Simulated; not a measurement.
# 1T-MgI₂ 4 layers: electron bands in an electric field

1T-MgI₂ 4 layers, a = 4.126 Å in the plane. Computed with PBE (a plane-wave cutoff of 420 eV and 12 × 12 × 1 k-points). The field stands at right angles to the layer. Each panel has its zero at its own valence-band top.

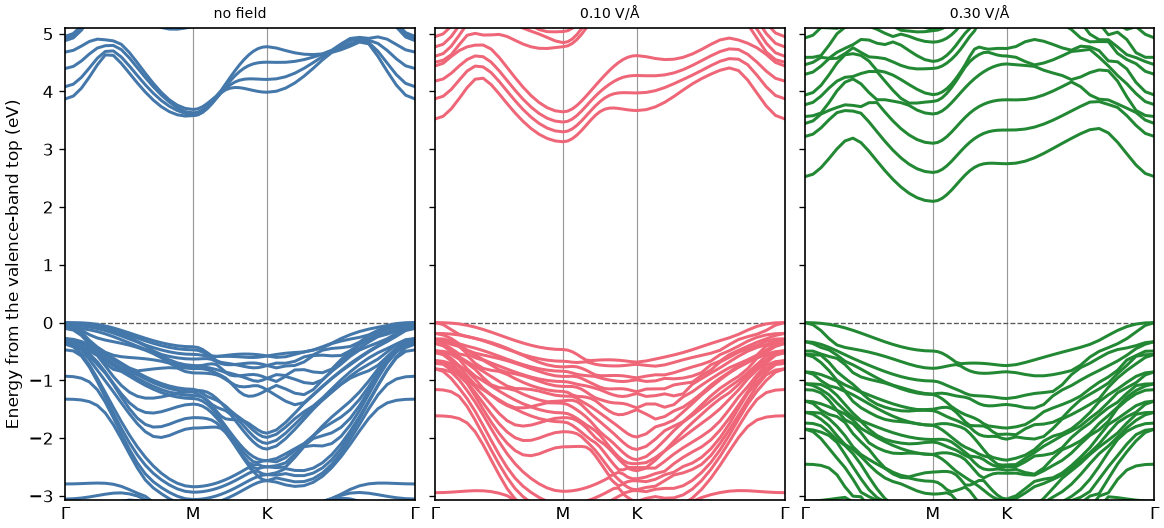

| field | gap on the path (eV) | smallest vertical gap (eV) | valence top | conduction bottom |
| --- | --- | --- | --- | --- |
| no field | 3.57 | 3.87 | Γ | between M and Γ (about 6 % of the way from M) |
| 0.10 V/Å | 3.13 | 3.53 | Γ | M |
| 0.30 V/Å | 2.10 | 2.53 | Γ | M |

The gap on this path is largest with no field, 3.57 eV, and smallest with 0.30 V/Å, 2.10 eV. PBE as a rule gives too small a gap, so the measured one is probably larger. Spin–orbit coupling is left out.

Run times and hardware (PBE-D3(BJ), MgI2, 12 atoms, k-mesh 12×12×1, cutoff 420 eV), all on 4 threads of AMD EPYC 9R14 (Zen 4), shared host:

| run | runs | wall time |
| --- | --- | --- |
| SCF, bands and DOS | 1 | 58 s |
| SCF and bands | 2 | 57 to 60 s each |
